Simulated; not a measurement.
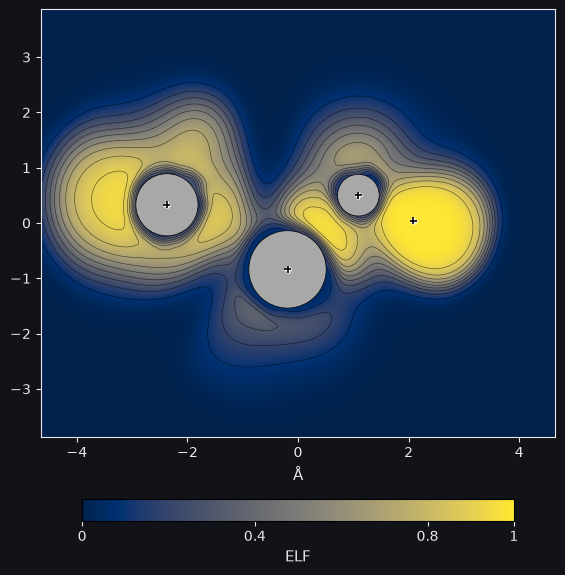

The electron localisation function on a plane through atoms (crosses mark nuclei in the plane; grey discs cover the cores).

Method: RKS PBE0-D4/def2-TZVPP.

Candidates:
A. CH4OSi···H2S
B. H7NSi2···AsH3

Which system is this?

Answer. Candidate A: CH4OSi···H2S on the plane of atoms Si1, C6 and H10, which holds Si, S, C and H. Si1···S2 (2.47 Å): the ELF peaks at about 0.85 between the atoms. C–Si (1.86 Å): the ELF peaks at about 0.95 between the atoms, as expected for a covalent bond.

Of two timed runs behind this (PBE0-D4/def2-TZVPP), the shorter needed 2.3 s of wall time and the longer 3.1 s, on 4 to 8 threads of Arm Neoverse V1 or Arm Neoverse V2. Shared hosts; development build.
